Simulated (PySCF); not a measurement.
**SnAt (charge +1): density, localisation and related maps**

```yaml
atoms:
  - { symbol: Sn, position_ang: [0.0000, 0.0000, -1.7199] }
  - { symbol: At, position_ang: [0.0000, 0.0000, 0.9821] }
```

Core potentials replace the inner electrons of Sn and At.

Level of theory: PBE0/def2-SVP, non-relativistic Hamiltonian with scalar-relativistic core potentials where named, at a bond length of 2.702 Å in PySCF 2.14.0.

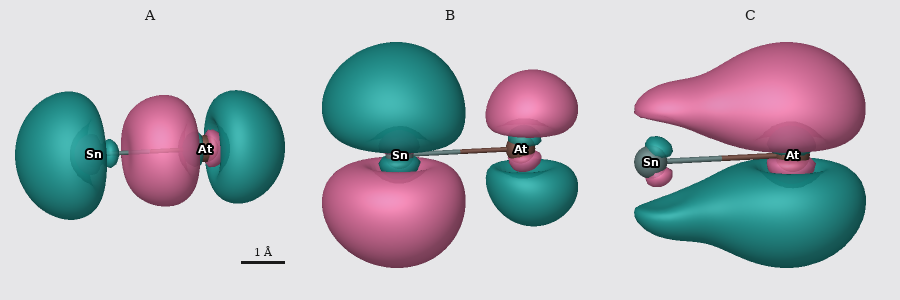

Figure 1. Three frontier orbitals, each drawn at the value that holds 80 % of its norm (teal and pink are the two phases), in no order; of a degenerate pair one member is drawn.

Name the orbitals and rank them from lowest to highest energy.

Orbital A: σ, occupied, −13.47 eV; shared between the atoms (Sn 45 %, At 55 %).
Orbital C: π, occupied, −12.93 eV; mainly on At (85 %).
Orbital B: π, empty, −8.59 eV; mainly on Sn (85 %).

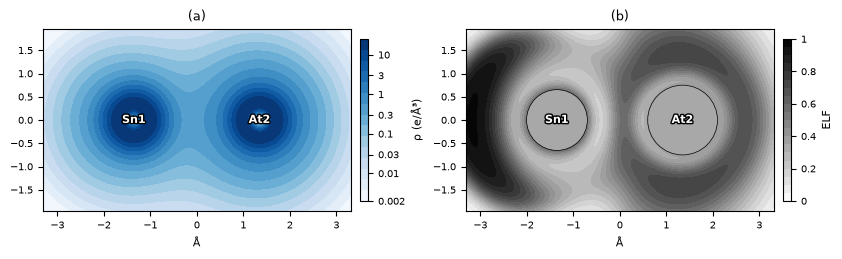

Figure 2. (a) electron density; (b) electron localisation function on a plane that holds the molecular axis. Grey discs cover the atomic cores in the ELF map.

Read the bonding off the picture.

- Atoms in the plane: Sn and At.
- Sn–At (2.70 Å): ρ at the midpoint is about 0.48 e/Å³; the ELF reaches about 0.55 near the midpoint.
